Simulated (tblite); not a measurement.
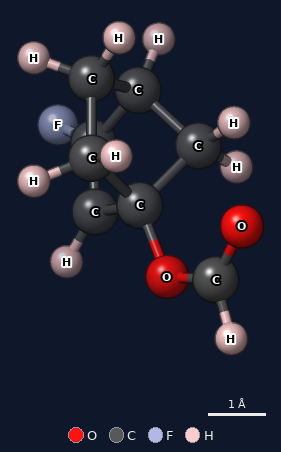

C8H9FO2, before the relaxation. Style: ball-and-stick. Shown from a free direction.

The calculation used GFN2-xTB geometry optimisation, gas phase (tblite).

```xyz
20

O     2.6325   -1.4100    0.0975
C     2.7450   -0.4096   -0.6076
O     1.8065    0.4893   -0.9098
C     0.5003    0.3019   -0.4016
C    -0.3679    1.5022   -0.6766
C    -1.3788    1.4543    0.1908
F    -2.3860    2.3313    0.2520
C    -1.1935    0.2463    1.0651
C    -1.4514   -1.0042    0.1779
C    -0.2952   -0.9534   -0.8480
C     0.3274    0.2424    1.1334
H     3.6910   -0.1195   -1.0770
H    -0.2293    2.2305   -1.4575
H    -1.7175    0.2688    2.0144
H    -1.3944   -1.9112    0.7724
H    -2.4363   -0.9739   -0.3050
H     0.3013   -1.8687   -0.8029
H    -0.6597   -0.8615   -1.8807
H     0.7345   -0.6591    1.6042
H     0.7662    1.1146    1.6561
```

Question: Predict the outcome.

Answer: F7 moves most after the best rigid fit: 0.11 Å. By element the largest moves are F 0.11 Å, H 0.09 Å, C 0.04 Å, O 0.03 Å. Some distances before and after: O1–C2 1.229 → 1.195 Å, C11–H20 1.107 → 1.089 Å, C2–O3 1.334 → 1.319 Å, C8–C11 1.522 → 1.533 Å. Among the angles between lasting bonds that change: F7–C6–C8 126.4° → 122.2°, C6–C5–H13 126.4° → 130.2°, C4–C10–H17 112.7° → 109.7°. The energy falls by 3.11 kcal/mol in 36 geometry steps. Cost: 0.29 s on 1 thread of Arm Neoverse V1 (shared host).

The structure at the end:

```xyz
20

O     2.6389   -1.3872    0.0910
C     2.7378   -0.4246   -0.6106
O     1.8065    0.4590   -0.9138
C     0.5014    0.3193   -0.3701
C    -0.3730    1.5116   -0.6875
C    -1.3684    1.4530    0.1863
F    -2.4473    2.2377    0.2595
C    -1.1874    0.2543    1.0773
C    -1.4563   -0.9753    0.1731
C    -0.2901   -0.9343   -0.8301
C     0.3432    0.2247    1.1574
H     3.6689   -0.1311   -1.1270
H    -0.2087    2.1846   -1.5043
H    -1.7461    0.2670    2.0086
H    -1.4315   -1.8857    0.7694
H    -2.4273   -0.9069   -0.3148
H     0.3423   -1.8166   -0.7496
H    -0.6198   -0.8296   -1.8627
H     0.7451   -0.6956    1.5736
H     0.7666    1.0861    1.6715
```

The end point in the same view:

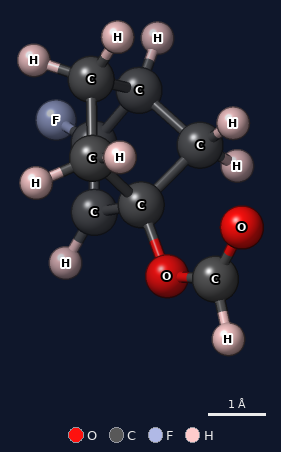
